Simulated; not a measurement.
**CsAg2: from a guess to a relaxed structure**

The task: take a trial cell of CsAg2 to zero force and stress.

Computed with an electronic-structure code (DFT PBE, scalar-relativistic, plane waves, PAW, unless a step's input says otherwise).

## (1) Starting point

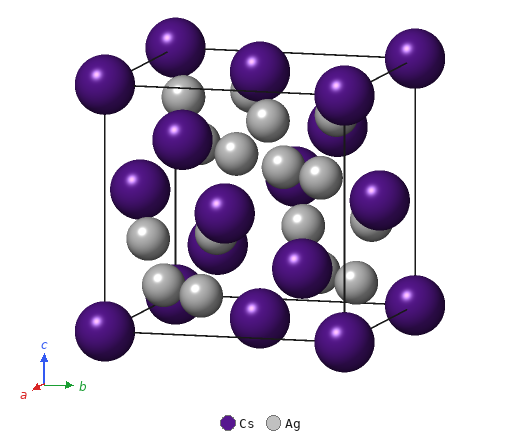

Start, viewed slightly off an axis; caesium purple, silver light grey. Atoms on the faces are drawn again on the opposite ones. The cell drawn here is the conventional one.

As a file:

```cif
data_structure
_symmetry_space_group_name_H-M 'P 1'
_symmetry_Int_Tables_number 1
_cell_length_a 6.3400
_cell_length_b 6.3400
_cell_length_c 6.3400
_cell_angle_alpha 60.000
_cell_angle_beta 60.000
_cell_angle_gamma 60.000
_cell_volume 180.20
loop_
_atom_site_label
_atom_site_type_symbol
_atom_site_fract_x
_atom_site_fract_y
_atom_site_fract_z
_atom_site_occupancy
Cs1 Cs 0.75000 0.75000 0.75000 1
Cs2 Cs 0.00000 0.00000 0.00000 1
Ag1 Ag 0.36063 0.36063 0.36063 1
Ag2 Ag 0.36063 0.36063 0.91812 1
Ag3 Ag 0.36063 0.91812 0.36063 1
Ag4 Ag 0.91812 0.36063 0.36063 1
```

A structure generator made this guess: random cell by space group and Wyckoff sites (F-43m, No. 216). The dimensions are guesses.

## (2) The guess as it stands, on a coarse mesh

The input, input.yaml:

```yaml
crystal:
  lattice:
    - [0.0, 4.48307545, 4.48307545]
    - [4.48307545, 0.0, 4.48307545]
    - [4.48307545, 4.48307545, 0.0]
  atoms:
    - { symbol: Cs, position: [0.75, 0.75, 0.75] }
    - { symbol: Cs, position: [0.0, 0.0, 0.0] }
    - { symbol: Ag, position: [0.36062805, 0.36062805, 0.36062805] }
    - { symbol: Ag, position: [0.36062805, 0.36062805, 0.91811586] }
    - { symbol: Ag, position: [0.36062805, 0.91811586, 0.36062805] }
    - { symbol: Ag, position: [0.91811586, 0.36062805, 0.36062805] }
basis:
  ecutwfc: 420
kpoints:
  mp_grid: { grid: [4, 4, 4] }
hamiltonian:
  xc: pbe
scf:
  occupations: { method: gaussian, width: 0.1 }
  lower_state_search: "off"
output:
  forces: true
  stress: true
  eigenvalues: true
```

Run with:

```
$ dft run input.yaml --threads 1 --pin off --max-ram 2560MiB --backend cpu --events-out ev --progress --plain --runs-dir out
```

Standard output, shortened:

```text
Warning: RAYON_NUM_THREADS=1 ignored (pool sized by the plan → 1); use --threads N
[...]
Pseudopotentials: kind: paw
Pseudopotential: Cs, paw, valence charge 9, recommended cutoff 420 eV (normal), Cs.paw
Pseudopotential: Ag, paw, valence charge 19, recommended cutoff 420 eV (normal), Ag.paw
Functional definition: PBE
[...]
Crystal: 6 atoms, lattice volume = 180.201 Å³
Basis set: ecut = 420 eV, 3527 PW (Γ), exchange–correlation on 90×90×90 points (8 copies of the dense FFT grid, shifted against one another)
Bands: 57, of which v1, the nominal top of the filled ones, is band 47 counted from 1 (46 counted from 0)
Symmetry: 24 space group operations
Space group: F-43m (ITA 216), of the structure as read, at distance tolerance 5.6e-5 Å
[...]
SCF converged after 9 iterations
Free energy (F): -41702.473382 eV
[...]
E sigma→0 (E₀):  -41702.462143 eV
Entropy (-TS):   -0.022479 eV (-3.746 meV/atom)
Fermi energy:    10.159040 eV
[...]
--- Forces (eV/Å), atoms counted from 1 ---
  atom   1  Cs    -0.00000000    -0.00000000    -0.00000000
  atom   2  Cs     0.00000000    -0.00000000     0.00000000
  atom   3  Ag     0.45901411     0.45901411     0.45901411
  atom   4  Ag    -0.45901411    -0.45901411     0.45901411
  atom   5  Ag    -0.45901411     0.45901411    -0.45901411
  atom   6  Ag     0.45901411    -0.45901411    -0.45901411
[...]
--- Stress (GPa, compression-positive) ---
        1.622800      -0.000000       0.000000
       -0.000000       1.622800      -0.000000
       -0.000000      -0.000000       1.622800
  P = ⅓ Tr σ = 1.6228 GPa (16.228 kbar)
--- Band table (eV; the first three rows and the last of 8) ---
[...]
```

Run time: 3.3 s. Hardware: 1 thread of AMD EPYC 9R14 (Zen 4), shared host; peak memory 0.47 GiB.

From the probe: pressure 1.6 GPa, largest force 0.80 eV/Å, gap on this mesh none (metal). A guess like this is first relaxed loosely on the coarse mesh.

(Part 1 of 3 ends here.)
